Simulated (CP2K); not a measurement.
# BLYP-D3(BJ)/DZVP-MOLOPT-SR-GTH (core potential) run of C2H4AlFO (SMILES C=C[O][AlH][F])

Aim: the vertical ionisation energy of C2H4AlFO at BLYP-D3(BJ)/DZVP-MOLOPT-SR-GTH (core potential), from 2 runs. 

The results are computed with CP2K 2026.2.

### 1 The structure to begin with

The species is C2H4AlFO (9 atoms), meant as a singlet with charge 0. SMILES: `C=C[O][AlH][F]`. Geometry: relaxed at PBE0-D4/def2-TZVP. This is one conformer, not always the lowest.

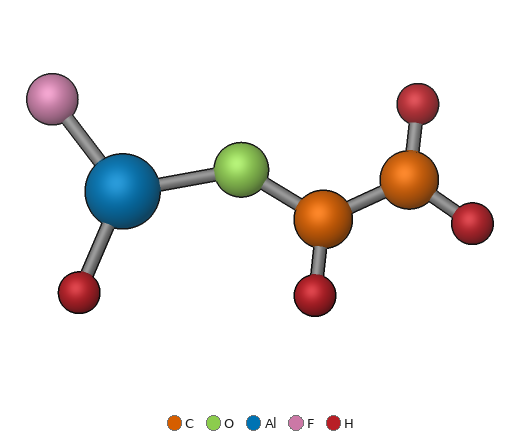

The structure, seen from a chosen angle (carbon orange, oxygen green, aluminium blue, fluorine pink, hydrogen red).

### 2 The energy at BLYP-D3(BJ)/DZVP-MOLOPT-SR-GTH (core potential)

molecule.xyz

```xyz
9

C     -1.562000    -0.360100     1.103900
C     -0.728000    -0.312900     0.075500
O      0.490300     0.256500     0.139600
Al     1.800800     0.519300    -0.884800
F      3.087600     1.301600    -0.235000
H     -1.297700     0.065300     2.064100
H     -2.527700    -0.832200     0.988500
H     -0.999000    -0.743100    -0.888800
H      1.824300     0.059200    -2.380300
```

job.inp

```
&GLOBAL
    PROJECT_NAME job
    RUN_TYPE ENERGY
    PRINT_LEVEL MEDIUM
&END
&FORCE_EVAL
    METHOD Quickstep
    &DFT
        BASIS_SET_FILE_NAME BASIS_MOLOPT
        POTENTIAL_FILE_NAME GTH_POTENTIALS
        CHARGE 0
        MULTIPLICITY 1
        &QS
            METHOD GPW
            EPS_DEFAULT 1.0E-10
        &END
        &MGRID
            CUTOFF 400
            REL_CUTOFF 50
            NGRIDS 4
        &END
        &POISSON
            PERIODIC NONE
            POISSON_SOLVER MULTIPOLE
        &END
        &SCF
            SCF_GUESS ATOMIC
            EPS_SCF 1.0E-06
            MAX_SCF 150
            ADDED_MOS 10
            &DIAGONALIZATION
                ALGORITHM STANDARD
            &END
            &MIXING
                METHOD PULAY_MIXING
                ALPHA 0.2
                NBUFFER 4
            &END
        &END
        &XC
            &XC_FUNCTIONAL BLYP
            &END
            &VDW_POTENTIAL
                POTENTIAL_TYPE PAIR_POTENTIAL
                &PAIR_POTENTIAL
                    TYPE DFTD3(BJ)
                    PARAMETER_FILE_NAME dftd3.dat
                    REFERENCE_FUNCTIONAL BLYP
                    R_CUTOFF 15
                &END
            &END
        &END
        &PRINT
            &MOMENTS
                PERIODIC F
                REFERENCE COM
                MAX_MOMENT 1
            &END
            &MO ON
                ENERGIES T
                OCCUPATION_NUMBERS T
                NDIGITS 6
                &EACH
                    QS_SCF 0
                &END
                ADD_LAST NUMERIC
            &END
            &HIRSHFELD OFF
            &END
        &END
    &END
    &SUBSYS
        &CELL
            ABC [angstrom] 12.6 9.1 11.4
            PERIODIC NONE
        &END
        &TOPOLOGY
            COORD_FILE_NAME molecule.xyz
            COORD_FILE_FORMAT XYZ
            &CENTER_COORDINATES
            &END
        &END
        &KIND C
            BASIS_SET DZVP-MOLOPT-SR-GTH-q4
            POTENTIAL GTH-BLYP-q4
        &END
        &KIND O
            BASIS_SET DZVP-MOLOPT-SR-GTH-q6
            POTENTIAL GTH-BLYP-q6
        &END
        &KIND Al
            BASIS_SET DZVP-MOLOPT-SR-GTH-q3
            POTENTIAL GTH-BLYP-q3
        &END
        &KIND F
            BASIS_SET DZVP-MOLOPT-SR-GTH-q7
            POTENTIAL GTH-BLYP-q7
        &END
        &KIND H
            BASIS_SET DZVP-MOLOPT-SR-GTH-q1
            POTENTIAL GTH-BLYP-q1
        &END
    &END
&END
```

Started as:

```bash
$ OMP_NUM_THREADS=1 cp2k.psmp -i job.inp -o job.out
```

Standard output:

```text
CP2K| version string:                                       CP2K version 2026.2
[...]
 GLOBAL| Method name                                                        CP2K
[...]
 GLOBAL| Run type                                                         ENERGY
[...]
 DFT| Spin restricted Kohn-Sham (RKS) calculation                            RKS
 DFT| Multiplicity                                                             1
[...]
 DFT| Charge                                                                   0
[...]
 FUNCTIONAL| BECKE88:
 FUNCTIONAL| LYP:
[...]
 QS| Method:                                                                 GPW
[...]
 QS| Density cutoff [a.u.]:                                                200.0
[...]
 QS| Relative density cutoff [a.u.]:                                        25.0
[...]
                             - Atoms:                                          9
[...]
                             - Spherical basis functions:                     85
[...]
 Number of electrons:                                                         28
[...]
     1 NoMix/Diag. 0.20E+00    1.5     1.10750728       -55.2823909723 -5.53E+01
[...]
    48 Pulay/Diag. 0.20E+00    1.7     0.00000088       -56.0829744102 -5.35E-06
  *** SCF run converged in    48 steps ***
[...]
  Overlap energy of the core charge distribution:               0.00000212248700
  Self energy of the core charge distribution:               -144.34552294693347
  Core Hamiltonian energy:                                     41.91396123680560
  Hartree energy:                                              60.22337899839606
  Exchange-correlation energy:                                -13.86330890017397
  Dispersion energy:                                           -0.01148492079867
  Total energy:                                               -56.08297441021745
[...]
                     Mulliken Population Analysis
 #  Atom  Element  Kind  Atomic population                           Net charge
       1     C        1          4.130770                             -0.130770
       2     C        1          3.927964                              0.072036
       3     O        2          6.373509                             -0.373509
       4     Al       3          2.334536                              0.665464
       5     F        4          7.421977                             -0.421977
       6     H        5          0.956958                              0.043042
       7     H        5          0.957928                              0.042072
       8     H        5          0.954709                              0.045291
       9     H        5          0.941648                              0.058352
 # Total charge                             28.000000                  0.000000
[...]
  Dipole moment [Debye]
    X= -0.8798349E+00 Y= -0.8493888E+00 Z= -0.1405770E+01  Total=      1.8632660
 ENERGY| Total FORCE_EVAL ( QS ) energy [hartree]            -56.082974410217453
[...]
```

Run time: 84 s. Hardware: 1 thread of Arm Neoverse V1, shared host; peak memory 1.5 GiB.

### 3 The doublet cation

run.inp

```
&FORCE_EVAL
  METHOD Quickstep
  &DFT
    BASIS_SET_FILE_NAME BASIS_MOLOPT
    POTENTIAL_FILE_NAME GTH_POTENTIALS
    CHARGE 1
    MULTIPLICITY 2
    UNRESTRICTED_KOHN_SHAM T
    ! Quickstep
    &QS
      METHOD GPW
      EPS_DEFAULT 1.0E-10
    &END QS
    &MGRID
      CUTOFF 400
      REL_CUTOFF 50
      NGRIDS 4
    &END MGRID
    ! cluster boundary conditions
    &POISSON
      PERIODIC NONE
      POISSON_SOLVER MULTIPOLE
    &END POISSON
    ! SCF settings
    &SCF
      SCF_GUESS ATOMIC
      EPS_SCF 1.0E-06
      MAX_SCF 40
      &OT
        MINIMIZER DIIS
        PRECONDITIONER FULL_ALL
      &END OT
      &OUTER_SCF
        EPS_SCF 1.0E-06
        MAX_SCF 5
      &END OUTER_SCF
    &END SCF
    ! exchange and correlation
    &XC
      &XC_FUNCTIONAL BLYP
      &END XC_FUNCTIONAL
      &VDW_POTENTIAL
        POTENTIAL_TYPE PAIR_POTENTIAL
        &PAIR_POTENTIAL
          TYPE DFTD3(BJ)
          PARAMETER_FILE_NAME dftd3.dat
          REFERENCE_FUNCTIONAL BLYP
          R_CUTOFF 15
        &END PAIR_POTENTIAL
      &END VDW_POTENTIAL
    &END XC
    ! extra output
    &PRINT
      &MOMENTS
        PERIODIC F
        REFERENCE COM
        MAX_MOMENT 1
      &END MOMENTS
      &MO_CUBES
        NLUMO 3
        NHOMO -1
        WRITE_CUBE F
      &END MO_CUBES
      &HIRSHFELD OFF
      &END HIRSHFELD
    &END PRINT
  &END DFT
  &SUBSYS
    ! box in angstrom
    &CELL
      ABC 12.6 9.1 11.4
      PERIODIC NONE
    &END CELL
    &COORD
      C     -1.562000    -0.360100     1.103900
      C     -0.728000    -0.312900     0.075500
      O      0.490300     0.256500     0.139600
      Al     1.800800     0.519300    -0.884800
      F      3.087600     1.301600    -0.235000
      H     -1.297700     0.065300     2.064100
      H     -2.527700    -0.832200     0.988500
      H     -0.999000    -0.743100    -0.888800
      H      1.824300     0.059200    -2.380300
    &END COORD
    &TOPOLOGY
      &CENTER_COORDINATES
      &END CENTER_COORDINATES
    &END TOPOLOGY
    &KIND C
      BASIS_SET DZVP-MOLOPT-SR-GTH-q4
      POTENTIAL GTH-BLYP-q4
    &END KIND
    &KIND O
      BASIS_SET DZVP-MOLOPT-SR-GTH-q6
      POTENTIAL GTH-BLYP-q6
    &END KIND
    &KIND Al
      BASIS_SET DZVP-MOLOPT-SR-GTH-q3
      POTENTIAL GTH-BLYP-q3
    &END KIND
    &KIND F
      BASIS_SET DZVP-MOLOPT-SR-GTH-q7
      POTENTIAL GTH-BLYP-q7
    &END KIND
    &KIND H
      BASIS_SET DZVP-MOLOPT-SR-GTH-q1
      POTENTIAL GTH-BLYP-q1
    &END KIND
  &END SUBSYS
&END FORCE_EVAL
&GLOBAL
  PROJECT run
  RUN_TYPE ENERGY
  PRINT_LEVEL MEDIUM
&END GLOBAL
```

Started as:

```bash
$ OMP_NUM_THREADS=1 cp2k.psmp -i run.inp > run.out 2>&1
```

Standard output (excerpt; [...] marks lines left out):

```text
CP2K| version string:                                       CP2K version 2026.2
[...]
 GLOBAL| Method name                                                        CP2K
[...]
 GLOBAL| Run type                                                         ENERGY
[...]
 DFT| Spin unrestricted (spin-polarized) Kohn-Sham calculation               UKS
 DFT| Multiplicity                                                             2
[...]
 DFT| Charge                                                                   1
[...]
 FUNCTIONAL| BECKE88:
 FUNCTIONAL| LYP:
[...]
 QS| Method:                                                                 GPW
[...]
 QS| Density cutoff [a.u.]:                                                200.0
[...]
 QS| Relative density cutoff [a.u.]:                                        25.0
[...]
                             - Atoms:                                          9
[...]
                             - Spherical basis functions:                     85
[...]
 Number of electrons:                                                         14
[...]
     1 OT DIIS     0.15E+00    2.9     0.10697490       -52.7207527629 -5.27E+01
[...]
     9 OT DIIS     0.15E+00    3.2     0.00000049       -55.7545319136 -1.82E-09
  *** SCF run converged in     9 steps ***
[...]
  Overlap energy of the core charge distribution:               0.00000212248700
  Self energy of the core charge distribution:               -144.34552294693347
  Core Hamiltonian energy:                                     41.55765352604232
  Hartree energy:                                              60.58851543809531
  Exchange-correlation energy:                                -13.54369513244613
  Dispersion energy:                                           -0.01148492079867
  Total energy:                                               -55.75453191355365
[...]
                     Mulliken Population Analysis
 #  Atom  Element  Kind  Atomic population (alpha,beta) Net charge  Spin moment
       1     C        1         2.211832     1.635798     0.152370     0.576035
       2     C        1         1.952261     1.772386     0.275353     0.179875
       3     O        2         3.247382     2.985479    -0.232861     0.261903
[...]
  Dipole moment [Debye]
    X= -0.7784191E+01 Y= -0.3252011E+01 Z=  0.8570993E+00  Total=      8.4796128
[...]
 HOMO - LUMO gap [eV] :    0.403583
 ENERGY| Total FORCE_EVAL ( QS ) energy [hartree]            -55.754531913553649
[...]
```

Wall time 2.7 min (1 thread of Arm Neoverse V1, shared host); peak memory 1.4 GiB.

### 4 Summary of results

At BLYP-D3(BJ)/DZVP-MOLOPT-SR-GTH (core potential):

| quantity | value |
| --- | --- |
| singlet C2H4AlFO: total energy | -56.08297 Eh |
| singlet C2H4AlFO: dipole moment | 1.86 D |
| singlet C2H4AlFO: HOMO energy | -5.49 eV |
| singlet C2H4AlFO: LUMO energy | -1.26 eV |
| singlet C2H4AlFO: HOMO–LUMO gap | 4.23 eV |
| singlet C2H4AlFO: dispersion energy | -30.15 kJ/mol |
| doublet cation: total energy | -55.75453 Eh |
| doublet cation: HOMO energy (highest over α and β) | -12.79 eV |
| doublet cation: LUMO energy (lowest over α and β) | -12.38 eV |
| doublet cation: dispersion energy | -30.15 kJ/mol |
| doublet cation: ⟨S²⟩ | 0.753 |
| vertical ionisation energy (to the doublet cation) | 8.937 eV |

**Reading.** The vertical ionisation energy comes to 8.94 eV (862 kJ/mol). −ε(HOMO) before ionisation, 5.49 eV, is 3.45 eV below this ionisation energy.
